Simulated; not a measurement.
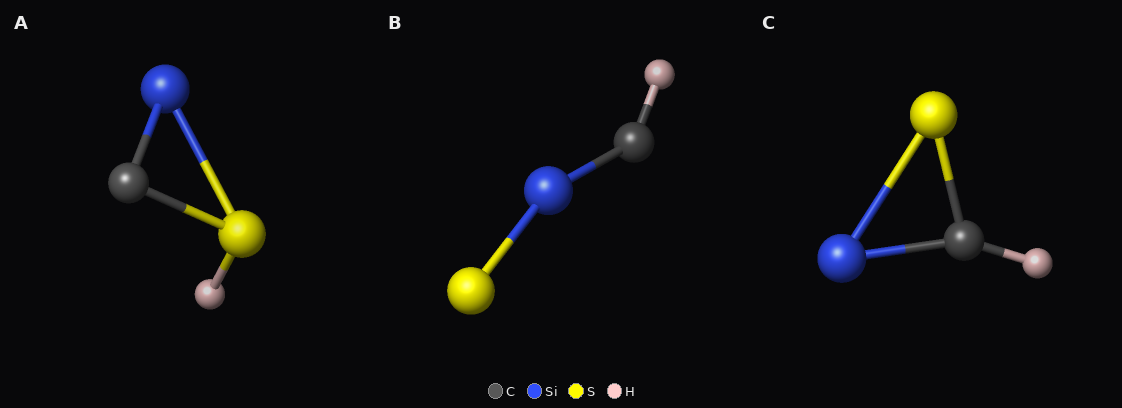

3 stationary structures of one formula. State: charge −1, singlet. Geometries: PBE0-D4/def2-TZVPD. Electronic energies: RHF-CCSD(T) (frozen core)/def2-TZVPPD, without zero-point energy. No frequency run is at hand to confirm each as a minimum.

Which structure is the most stable?

B is lowest; C lies 10.8 kJ/mol above it (Cs), A lies 185.5 kJ/mol above it (C1).

Run times: 3 timed runs behind this (CCSD(T)/def2-TZVPPD; inputs of 4 atoms) needed 9.5 to 19 s of wall time each, on 2 threads of Arm Neoverse V1. The hosts were shared, and the program was a development build.
